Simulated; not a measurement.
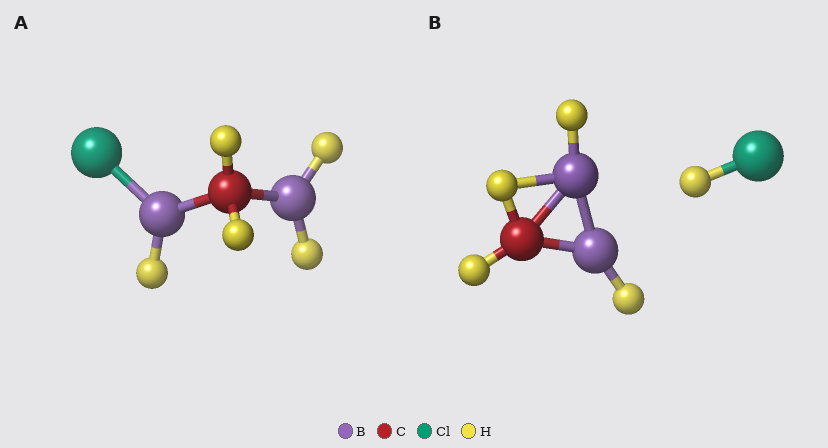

2 stationary structures of one formula. Geometries: PBE0-D4/def2-TZVP. Electronic energies: RHF-CCSD(T) (frozen core)/def2-TZVPP, without zero-point energy. No frequency run is at hand to confirm each as a minimum. Each is one conformer, not always the lowest.

Question: Which structure is the most stable?

Answer: A is lowest; B lies 270.2 kJ/mol above it.

Give E(B) − E(A) in kJ/mol at these levels too: B3LYP-D4/def2-TZVPP; RHF-CCSD(T) (frozen core)/def2-TZVPP; ωB97M-V/def2-TZVPP; PBE-D4/def2-TZVPP; PBE0-D4/def2-TZVPP; r2SCAN-D4/def2-TZVPP; PBE0-D4/def2-TZVP.

```json
{"level": "B3LYP-D4/def2-TZVPP", "E(B) − E(A) (kJ/mol)": "+269.3"}
{"level": "RHF-CCSD(T) (frozen core)/def2-TZVPP", "E(B) − E(A) (kJ/mol)": "+270.2"}
{"level": "ωB97M-V/def2-TZVPP", "E(B) − E(A) (kJ/mol)": "+265.6"}
{"level": "PBE-D4/def2-TZVPP", "E(B) − E(A) (kJ/mol)": "+239.5"}
{"level": "PBE0-D4/def2-TZVPP", "E(B) − E(A) (kJ/mol)": "+258.2"}
{"level": "r2SCAN-D4/def2-TZVPP", "E(B) − E(A) (kJ/mol)": "+255.7"}
{"level": "PBE0-D4/def2-TZVP", "E(B) − E(A) (kJ/mol)": "+260.3"}
```

Time and hardware: 14 timed runs behind this (inputs of 9 atoms) took 2.1 to 79 s of wall time each (median 4.4 s), on 2 threads of Arm Neoverse V1. For example: PBE-D4/def2-TZVPP (2 runs), 2.1 s each; PBE0-D4/def2-TZVP, 79 s. This isn't a like-for-like benchmark. The hosts were shared with other jobs. The program was a development build.
